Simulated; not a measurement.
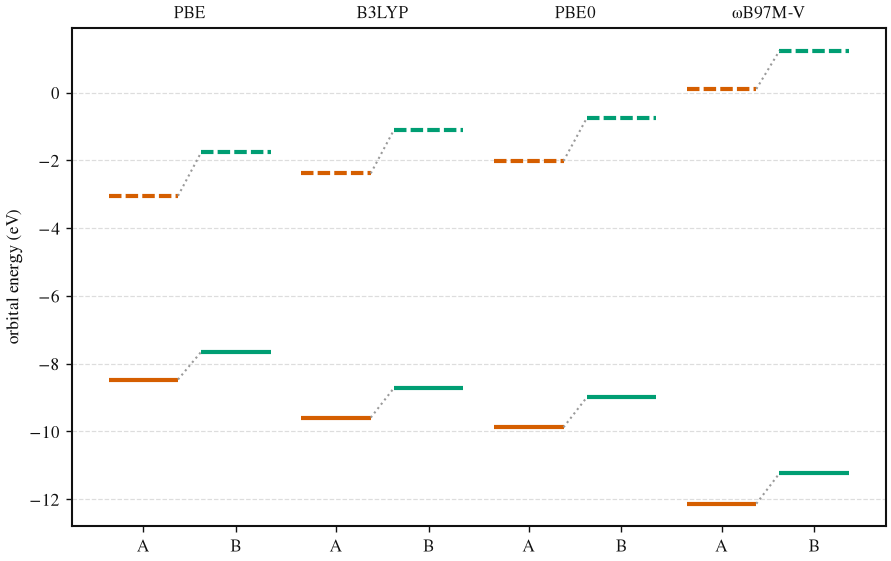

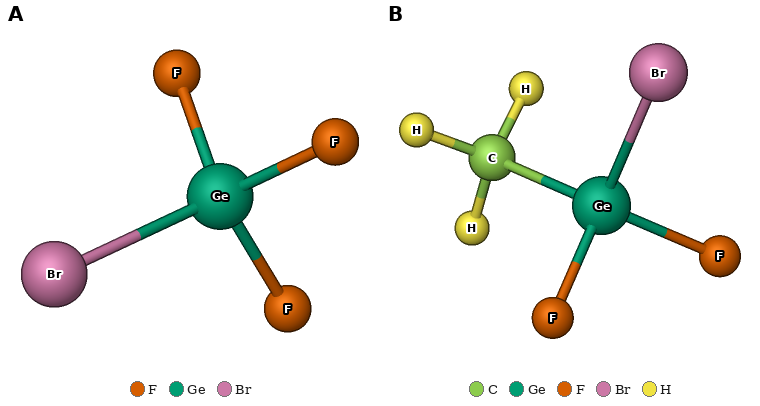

One change: A, GeBrF₃ (SMILES [F][Ge]([F])([F])[Br]), becomes B, CH₃BrF₂Ge (SMILES [CH3][Ge]([F])([F])[Br]). F on Ge is replaced by CH₃. HOMO (solid) and LUMO (dashed) computed in def2-TZVPP at PBE0-D4/def2-TZVP geometries, both minima by their frequencies, gas phase. Empty levels above zero depend strongly on the basis.

### What does the change do to HOMO and LUMO?

PBE: the HOMO rises by 0.82 eV, the LUMO rises by 1.28 eV, and the separation goes from 5.42 to 5.89 eV. B3LYP: the HOMO rises by 0.87 eV, the LUMO rises by 1.28 eV, and the separation goes from 7.21 to 7.61 eV. PBE0: the HOMO rises by 0.88 eV, the LUMO rises by 1.26 eV, and the separation goes from 7.86 to 8.24 eV. ωB97M-V: the HOMO rises by 0.90 eV, the LUMO rises by 1.13 eV, and the separation goes from 12.24 to 12.47 eV.

### Do the functionals agree on the effect?

They agree on the direction for both levels; the HOMO shift lies between 0.82 and 0.90 eV and the LUMO shift between 1.13 and 1.28 eV, while the separations themselves differ by up to 6.8 eV between functionals.
